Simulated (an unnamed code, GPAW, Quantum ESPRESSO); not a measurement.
## Zr3Ti5H8 (Ti on 62 % of the Zr sites, one arrangement): spectral function in the small cell's zone

Wanted: the spectral function A(k,E) of Zr3Ti5H8 (Ti on 62 % of the Zr sites, one arrangement) along the parent's path.

Program: unnamed code, Quantum ESPRESSO 7.5 and GPAW 26.7.0. Level of theory: DFT, PBEsol, plane-wave PAW, default files, scalar-relativistic, in the first sound run; inputs show where later runs differ. Results are calculated unless marked as measured.

The structure was built from a prototype and need not be the compound's stable phase.

### Step 1. Starting point

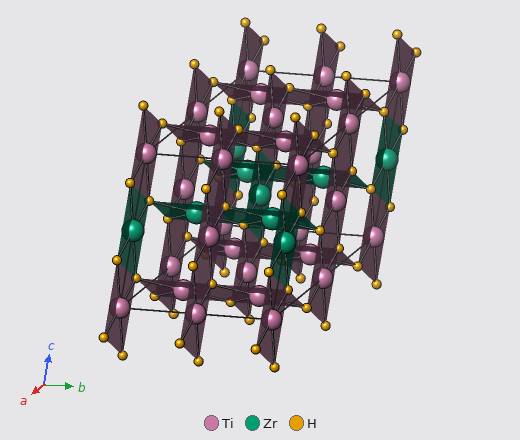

The cell as given, slightly off an axis (titanium pink, zirconium teal, hydrogen orange). This picture shows the conventional cell, with its axes. Some periodic images of atoms are drawn too.

### Step 2. Relaxation

Atoms near a foreign or missing neighbour move off the ideal sites, so they are relaxed first.

Contents of input.yaml:

```yaml
crystal:
  lattice:
    - [6.1164598421, 0.0, 0.0]
    - [0.0, 6.1164598421, 0.0]
    - [-3.0582299211, -3.0582299211, 4.7105878]
  atoms:
    - { symbol: Ti, position: [0.5, 0.25, 0.5] }
    - { symbol: Ti, position: [0.5, 0.75, 0.5] }
    - { symbol: Ti, position: [0.0, 0.25, 0.5] }
    - { symbol: Zr, position: [0.0, 0.75, 0.5] }
    - { symbol: Ti, position: [0.0, 0.25, 0.0] }
    - { symbol: Ti, position: [0.0, 0.75, 0.0] }
    - { symbol: Zr, position: [0.5, 0.25, 0.0] }
    - { symbol: Zr, position: [0.5, 0.75, 0.0] }
    - { symbol: H, position: [0.125, 0.125, 0.25] }
    - { symbol: H, position: [0.125, 0.625, 0.25] }
    - { symbol: H, position: [0.625, 0.125, 0.25] }
    - { symbol: H, position: [0.625, 0.625, 0.25] }
    - { symbol: H, position: [0.375, 0.375, 0.75] }
    - { symbol: H, position: [0.375, 0.875, 0.75] }
    - { symbol: H, position: [0.875, 0.375, 0.75] }
    - { symbol: H, position: [0.875, 0.875, 0.75] }
kpoints:
  mp_grid: { grid: [6, 6, 6] }
scf:
  occupations: { method: fermi_dirac, width: 0.05 }
  n_extra_bands: 18
hamiltonian:
  xc: pbesol
  pseudopotentials: { kind: paw }
output:
  forces: true
relax:
  f_tol: 0.04
  max_steps: 40
```

On the command line:

```bash
dft run input.yaml --threads 4 --pin off --max-ram 14336MiB --backend cpu --events-out ev --progress --plain --runs-dir out
```

Numbers of over 12 decimals in the logs are rounded to 6 here.

The log of the run:

```text
scf.n_extra_bands = 18 over 52 filled bands (N_el = 104.0): the run solves 70 bands
Engine: dft, aarch64-unknown-linux-gnu
Pseudopotentials: kind: paw
Pseudopotential: Ti, paw, valence charge 12, recommended cutoff 420 eV (normal), Ti.paw
Pseudopotential: Zr, paw, valence charge 12, recommended cutoff 420 eV (normal), Zr.paw
Pseudopotential: H, paw, valence charge 1, recommended cutoff 420 eV (normal), H.paw
Functional definition: PBEsol
  exchange = pbesol_x
  correlation = pbesol_c
Crystal: 16 atoms, lattice volume = 176.228 Å³
Basis set: ecut = 420 eV, 3423 PW (Γ), exchange–correlation on 90×90×90 points (8 copies of the dense FFT grid, shifted against one another)
Bands: 70, of which v1, the nominal top of the filled ones, is band 52 counted from 1 (51 counted from 0)
Symmetry: 4 space group operations
Space group: C2/m (ITA 12), of the structure as read, at distance tolerance 5.6e-5 Å
k-points: 68 of 216
Non-local potential: Ti, projectors of the file, l = 0: 3, l = 1: 2, l = 2: 3, l = 3: 1
Non-local potential: Zr, projectors of the file, l = 0: 3, l = 1: 2, l = 2: 2, l = 3: 2
Non-local potential: H, projectors of the file, l = 0: 2, l = 1: 1
PAW form: soft (Blöchl's): semilocal exchange-correlation on the pseudo side does not see the compensation charge
PAW frozen core: Ti, regenerated for the run's functional, and the local potential with it (the file was generated under x = pbe(κ = 0.804, μ = 0.219515), c = pbe(β = 0.066725))
PAW frozen core: Zr, regenerated for the run's functional, and the local potential with it (the file was generated under x = pbe(κ = 0.804, μ = 0.219515), c = pbe(β = 0.066725))
PAW one-centre angular grid: Ti, 590 points (default); XC on 64 Gauss nodes
PAW one-centre angular grid: Zr, 590 points (default); XC on 64 Gauss nodes
PAW one-centre angular grid: H, 110 points (default); XC on 64 Gauss nodes
Initial density: superposition of atomic densities (neutral atoms: chi_scale 0, normalization atom), corrected by the library's trained network
Initial wavefunctions: pseudopotential atomic-orbital guess
Functional: x = pbesol(κ = 0.804, μ = 0.123457), c = pbesol(β = 0.046)
SCF iter   1: F=—  HF=-24886.835111 eV  |F-HF|=—  |Δ(HF+E_count)|=         —  Δρ=1.27e-2  dr2=2.78e-1  ethr=1.77e-3  ⟨swp⟩=5.6  Hψ=18515  notcnv=0  defer=36
preconditioner: auto → Kerker (q_TF=auto, 2.499 Å⁻¹)  [metal: Δε(μ)=0.006 eV  Ē_g=4.683 eV  σ=0.050 eV  W_gap=0.03  n_scr=58 (ndim 8)  ℏωp=17.7 eV  f_vac=0.000  D(μ)=8.35/eV (n_scr^D=64)]
SCF iter   2: F=—  HF=-24886.790350 eV  |F-HF|=—  |Δ(HF+E_count)|=   4.48e-2  Δρ=6.36e-3  dr2=6.68e-2  ethr=2.67e-4  ⟨swp⟩=2.0  Hψ=6520  notcnv=0  defer=194
SCF iter   3: F=—  HF=-24886.775846 eV  |F-HF|=—  |Δ(HF+E_count)|=   1.45e-2  Δρ=1.22e-3  dr2=3.25e-3  ethr=6.42e-5  ⟨swp⟩=2.0  Hψ=6405  notcnv=0  defer=194
SCF iter   4: F=—  HF=-24886.775310 eV  |F-HF|=—  |Δ(HF+E_count)|=   5.36e-4  Δρ=2.83e-4  dr2=1.70e-4  ethr=3.12e-6  ⟨swp⟩=2.0  Hψ=5328  notcnv=0  defer=194
iter 5 did not close the SCF: its close was put off for the readings that it lacked (scf_convergence_deferred on its scf_iter line)
SCF iter   5: F=-24886.775270 eV  HF=-24886.775275 eV  |F-HF|=4.28e-6  |Δ(HF+E_count)|=   3.50e-5  Δρ=7.28e-5  dr2=1.02e-5  ethr=1.63e-7  ⟨swp⟩=2.3  Hψ=6307  notcnv=0  defer=194
SCF iter   6: F=-24886.775274 eV  HF=-24886.775274 eV  |F-HF|=1.45e-7  |Δ(HF+E_count)|=   1.03e-6  Δρ=1.56e-5  dr2=3.82e-7  ethr=9.82e-9  ⟨swp⟩=2.0  Hψ=13887  notcnv=0
SCF 1 converged in 6 iterations: F = -24886.775274 eV  dr2 = 3.82e-7
  greatest PAW one-centre occupation: 0.999 electrons in one spin orbital (limit 2), on the Ti atom at site 1 (counted from 0), in its partial waves of l = 0
relax step   1: F+E_penalty+E_count = -24886.77527350 eV  Δ(F+E_penalty+E_count) = +0.000e0 eV  max|allowed force component| = 8.509e-1 eV/Å  Δτ_max = 0.0000 Å  (6 SCF iters, dr2 threshold 4.00e-5 eV, accepted)
Initial density: handed on by an earlier stage of this run
Initial wavefunctions: those handed on with the density
iter 1 solved again at ethr=1.25e-3 eV; its pass at ethr=3.10e-3 eV (dr2=1.30e0 eV) is discarded
SCF iter   1: F=—  HF=-24887.130571 eV  |F-HF|=—  |Δ(HF+E_count)|=         —  Δρ=1.94e-2  dr2=1.27e0  ethr=1.25e-3  ⟨swp⟩=1.0  Hψ=14206  notcnv=0  defer=191
preconditioner: auto → Kerker (q_TF=auto, 2.499 Å⁻¹)  [metal: Δε(μ)=0.005 eV  Ē_g=4.617 eV  σ=0.050 eV  W_gap=0.02  n_scr=58 (ndim 8)  ℏωp=17.7 eV  f_vac=0.000  D(μ)=8.98/eV (n_scr^D=64)]
SCF iter   2: F=—  HF=-24887.012802 eV  |F-HF|=—  |Δ(HF+E_count)|=   1.18e-1  Δρ=1.03e-2  dr2=3.23e-1  ethr=1.22e-3  ⟨swp⟩=2.0  Hψ=4974  notcnv=0  defer=191
SCF iter   3: F=—  HF=-24886.963850 eV  |F-HF|=—  |Δ(HF+E_count)|=   4.90e-2  Δρ=1.28e-3  dr2=2.38e-3  ethr=3.11e-4  ⟨swp⟩=2.2  Hψ=6869  notcnv=0  defer=191
SCF iter   4: F=—  HF=-24886.963514 eV  |F-HF|=—  |Δ(HF+E_count)|=   3.36e-4  Δρ=2.81e-4  dr2=1.52e-4  ethr=2.29e-6  ⟨swp⟩=2.0  Hψ=5833  notcnv=0  defer=192
iter 5 did not close the SCF: its close was put off for the readings that it lacked (scf_convergence_deferred on its scf_iter line)
SCF iter   5: F=-24886.963496 eV  HF=-24886.963500 eV  |F-HF|=4.17e-6  |Δ(HF+E_count)|=   1.47e-5  Δρ=6.13e-5  dr2=7.37e-6  ethr=1.46e-7  ⟨swp⟩=2.0  Hψ=5344  notcnv=0  defer=192
SCF iter   6: F=-24886.963499 eV  HF=-24886.963499 eV  |F-HF|=2.13e-7  |Δ(HF+E_count)|=   5.80e-7  Δρ=1.39e-5  dr2=3.80e-7  ethr=7.09e-9  ⟨swp⟩=2.0  Hψ=13093  notcnv=0
SCF 2 converged in 6 iterations: F = -24886.963499 eV  dr2 = 3.80e-7
  greatest PAW one-centre occupation: 0.999 electrons in one spin orbital (limit 2), on the Ti atom at site 0 (counted from 0), in its partial waves of l = 0
relax step   2: F+E_penalty+E_count = -24886.96349889 eV  Δ(F+E_penalty+E_count) = -1.882e-1 eV  max|allowed force component| = 3.916e-1 eV/Å  Δτ_max = 0.1678 Å  (6 SCF iters, dr2 threshold 4.53e-5 eV, accepted)
SCF iter   1: F=—  HF=-24887.038452 eV  |F-HF|=—  |Δ(HF+E_count)|=         —  Δρ=6.27e-3  dr2=1.28e-1  ethr=1.33e-3  ⟨swp⟩=2.3  Hψ=7559  notcnv=0  defer=183
preconditioner: auto → Kerker (q_TF=auto, 2.499 Å⁻¹)  [metal: Δε(μ)=0.001 eV  Ē_g=4.650 eV  σ=0.050 eV  W_gap=0.01  n_scr=58 (ndim 8)  ℏωp=17.7 eV  f_vac=0.000  D(μ)=8.77/eV (n_scr^D=64)]
SCF iter   2: F=—  HF=-24887.026350 eV  |F-HF|=—  |Δ(HF+E_count)|=   1.21e-2  Δρ=3.32e-3  dr2=3.24e-2  ethr=1.23e-4  ⟨swp⟩=1.1  Hψ=5513  notcnv=0  defer=183
SCF iter   3: F=—  HF=-24887.021158 eV  |F-HF|=—  |Δ(HF+E_count)|=   5.19e-3  Δρ=4.27e-4  dr2=2.61e-4  ethr=3.12e-5  ⟨swp⟩=2.0  Hψ=5659  notcnv=0  defer=183
SCF iter   4: F=—  HF=-24887.021243 eV  |F-HF|=—  |Δ(HF+E_count)|=   8.45e-5  Δρ=8.42e-5  dr2=1.24e-5  ethr=2.51e-7  ⟨swp⟩=2.0  Hψ=5828  notcnv=0  defer=183
iter 5 did not close the SCF: its close was put off for the readings that it lacked (scf_convergence_deferred on its scf_iter line)
SCF iter   5: F=-24887.021241 eV  HF=-24887.021242 eV  |F-HF|=4.55e-7  |Δ(HF+E_count)|=   1.36e-6  Δρ=2.01e-5  dr2=7.62e-7  ethr=1.19e-8  ⟨swp⟩=2.0  Hψ=5674  notcnv=0  defer=183
SCF iter   6: F=-24887.021241 eV  HF=-24887.021241 eV  |F-HF|=2.37e-8  |Δ(HF+E_count)|=   6.50e-8  Δρ=4.15e-6  dr2=4.06e-8  ethr=7.33e-10  ⟨swp⟩=2.0  Hψ=12847  notcnv=0
SCF 3 converged in 6 iterations: F = -24887.021241 eV  dr2 = 4.06e-8
relax step   3: F+E_penalty+E_count = -24887.02124144 eV  Δ(F+E_penalty+E_count) = -5.774e-2 eV  max|allowed force component| = 7.798e-3 eV/Å  Δτ_max = 0.0589 Å  (6 SCF iters, dr2 threshold 9.58e-6 eV, accepted)
iter 1 solved again at ethr=3.89e-11 eV; its pass at ethr=3.10e-3 eV (dr2=4.04e-8 eV) is discarded
SCF iter   1: F=—  HF=-24887.021248 eV  |F-HF|=—  |Δ(HF+E_count)|=         —  Δρ=4.16e-6  dr2=4.04e-8  ethr=3.89e-11  ⟨swp⟩=1.0  Hψ=11560  notcnv=0  defer=183
preconditioner: auto → Kerker (q_TF=auto, 2.499 Å⁻¹)  [metal: Δε(μ)=0.005 eV  Ē_g=4.637 eV  σ=0.050 eV  W_gap=0.03  n_scr=58 (ndim 8)  ℏωp=17.7 eV  f_vac=0.000  D(μ)=8.86/eV (n_scr^D=64)]
iter 2 did not close the SCF: its close was put off for the readings that it lacked (scf_convergence_deferred on its scf_iter line)
SCF iter   2: F=-24887.021241 eV  HF=-24887.021241 eV  |F-HF|=7.18e-9  |Δ(HF+E_count)|=   6.19e-6  Δρ=2.51e-6  dr2=1.43e-8  ethr=3.89e-11  ⟨swp⟩=2.0  Hψ=5433  notcnv=0  defer=183
iter 3 did not close the SCF: its close was put off for the readings that it lacked (scf_convergence_deferred on its scf_iter line)
SCF iter   3: F=-24887.021241 eV  HF=-24887.021241 eV  |F-HF|=1.89e-10  |Δ(HF+E_count)|=   1.71e-9  Δρ=4.99e-7  dr2=4.76e-10  ethr=1.38e-11  ⟨swp⟩=2.2  Hψ=5389  notcnv=0  defer=183
iter 4 did not close the SCF: its close was put off for the readings that it lacked (scf_convergence_deferred on its scf_iter line)
SCF iter   4: F=-24887.021241 eV  HF=-24887.021241 eV  |F-HF|=7.28e-12  |Δ(HF+E_count)|=  6.18e-11  Δρ=8.67e-8  dr2=1.81e-11  ethr=1.00e-12  ⟨swp⟩=1.3  Hψ=4615  notcnv=0  defer=183
iter 5 did not close the SCF: its close was put off for the readings that it lacked (scf_convergence_deferred on its scf_iter line)
SCF iter   5: F=-24887.021241 eV  HF=-24887.021241 eV  |F-HF|=3.64e-12  |Δ(HF+E_count)|=  3.64e-12  Δρ=1.71e-8  dr2=5.08e-13  ethr=1.00e-12  ⟨swp⟩=1.0  Hψ=4574  notcnv=0  defer=183
SCF iter   6: F=-24887.021241 eV  HF=-24887.021241 eV  |F-HF|=7.28e-12  |Δ(HF+E_count)|=  3.64e-12  Δρ=4.67e-9  dr2=3.61e-14  ethr=1.00e-12  ⟨swp⟩=1.0  Hψ=9606  notcnv=0
SCF 4 converged in 6 iterations: F = -24887.021241 eV  dr2 = 3.61e-14
relax step   4: F+E_penalty+E_count = -24887.02124146 eV  Δ(F+E_penalty+E_count) = -1.910e-8 eV  max|allowed force component| = 7.825e-3 eV/Å  Δτ_max = 0.0000 Å  (6 SCF iters, accepted)
SCF converged after 6 iterations
Free energy (F): -24887.021241 eV
Harris-Foulkes:  -24887.021241 eV  (|F-HF|=7.28e-12)
Internal energy: -24886.945916 eV  (E = F + TS)
E sigma→0 (E₀):  -24886.983579 eV
Entropy (-TS):   -0.075325 eV (-4.708 meV/atom)
Fermi energy:    12.336112 eV
--- Per-component energies (eV) ---
  E_band       = -1171.456018
  E_kinetic    = 2477.870974
  E_local      = -6344.053552  (includes V_loc(G=0)·N_el)
  E_nonlocal   = 298.886618
  E_hartree    = 2386.902156
  E_xc         = -1041.915995
  E_vxc        = -1279.186205  (∫ρ·V_xc dr)
  E_paw        = -13814.802842  (= ΣΔE_a)
  E_vpaw       = -1098.768881  (= ΣTr[D̂ρ^β])
  E_aug_tail   = -0.009282  (compensation charges beyond the density's cutoff)
  E_ewald      = -8851.018076
  E_core_change = 1.194083  (= ΣΔE_core)
  E_smearing   = -0.075325  (= −TS)
  E_closure    = 0.000000  (closes the sum)
  Σ components = -24887.021241   (vs F -24887.021241, Δ=0.00e0)
--- Forces (eV/Å), atoms counted from 1 ---
  atom   1  Ti    -0.00000000     0.00000000     0.00000000
  atom   2  Ti     0.00000000     0.00000000     0.00000000
  atom   3  Ti     0.00000000     0.00000000     0.00000000
  atom   4  Zr     0.00000000     0.00000000     0.00000000
  atom   5  Ti     0.00000000     0.00000000     0.00000000
  atom   6  Ti    -0.00000000     0.00000000     0.00000000
  atom   7  Zr     0.00000000     0.00000000     0.00000000
  atom   8  Zr     0.00000000     0.00000000     0.00000000
  atom   9  H     -0.00089978    -0.00000000     0.00023112
  atom  10  H      0.00747580     0.00000000    -0.00561905
  atom  11  H      0.00007503     0.00000000    -0.00619376
  atom  12  H      0.00782500     0.00000000    -0.00629640
  atom  13  H     -0.00007503    -0.00000000     0.00619376
  atom  14  H     -0.00782500    -0.00000000     0.00629640
  atom  15  H      0.00089978     0.00000000    -0.00023112
  atom  16  H     -0.00747580    -0.00000000     0.00561905
  max |Σ_I F_I| component: 2.60e-18 eV/Å
--- Relaxed structure (4 steps of the walk, 4 accepted, 0 SCFs on fresh bases) ---
  F+E_penalty+E_count = -24887.02124146 eV   max|allowed force component| = 7.825e-3 eV/Å
  atoms:
    - { symbol: Ti, position: [0.5, 0.250000, 0.500000] }
    - { symbol: Ti, position: [0.5, 0.75, 0.500000] }
    - { symbol: Ti, position: [5.551115123125783e-17, 0.250000, 0.500000] }
    - { symbol: Zr, position: [5.551115123125783e-17, 0.75, 0.500000] }
    - { symbol: Ti, position: [3.0663188983621953e-19, 0.250000, 0] }
    - { symbol: Ti, position: [3.0663188963427114e-19, 0.750000, 0] }
    - { symbol: Zr, position: [0.500000, 0.250000, 0] }
    - { symbol: Zr, position: [0.500000, 0.750000, 0] }
    - { symbol: H, position: [0.125069, 0.125143, 0.250286] }
    - { symbol: H, position: [0.133172, 0.619602, 0.239203] }
    - { symbol: H, position: [0.637122, 0.137168, 0.274336] }
    - { symbol: H, position: [0.616685, 0.631426, 0.262852] }
    - { symbol: H, position: [0.362878, 0.362832, 0.725664] }
    - { symbol: H, position: [0.383315, 0.868574, 0.737148] }
    - { symbol: H, position: [0.874931, 0.374857, 0.749714] }
    - { symbol: H, position: [0.866828, 0.880398, 0.760797] }
```

Wall time 34 s (4 threads of Arm Neoverse V2, shared host); peak memory 1 GiB.

The steps of the relaxation:

```
step  energy less that of the first step (eV)  largest force component (eV/Å)
   1                                   0.0000                          0.8509
   2                                  -0.1882                          0.3916
   3                                  -0.2460                          0.0078
   4                                  -0.2460                          0.0078
```

Forces are held to the 4 operations that the run works with; a distortion that breaks them can't arise in this run.

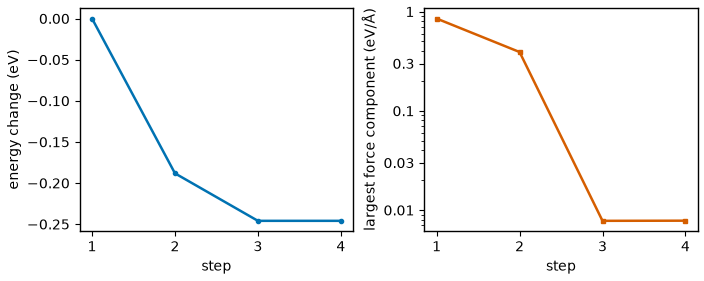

Energy and largest force along the relaxation.

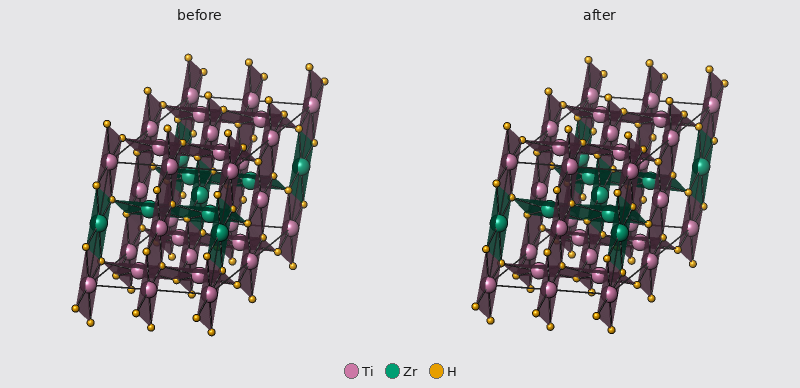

Before and after, at one scale.

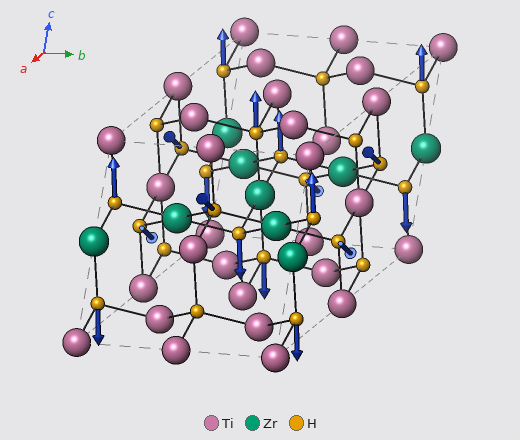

Displacements in the relaxation, exaggerated; the longest in the cell stands for 0.11 Å. Some periodic images of atoms are drawn too.

The atoms that moved most (Å):

```
atom      dx     dy      dz  length
 H13   0.000  0.000  -0.115   0.115
 H11   0.000  0.000   0.115   0.115
 H14   0.090  0.000  -0.061   0.109
 H12  -0.090  0.000   0.061   0.109
 H10   0.083  0.000  -0.051   0.097
 H16  -0.083  0.000   0.051   0.097
```

This step gave:

```yaml
free_energy: -24887.0212 eV
energy_at_zero_smearing: -24886.9836 eV
smearing_term_ts: 0.07533 eV
fermi_energy: 12.34 eV
symmetry_operations: 4
```

The relaxation ends 15 meV an atom lower, with a largest force component of 0.0078 eV/Å.

[end of part 1 of 7]

[Logs are printed without paths, hosts, clocks, repeated set-up lines and the standing remarks that a program may print on its own settings, such as how far it seeks lower states.]

[Hosts, paths, dates, database ids (printed as entryN), source tags and the programs' standing remarks are cut or masked in the printed files.]

[Maps of the electrostatic potential energy from the unnamed code leave out the sawtooth potential of an applied field or a dipole correction, so their vacuum need not be flat; work functions include it.]
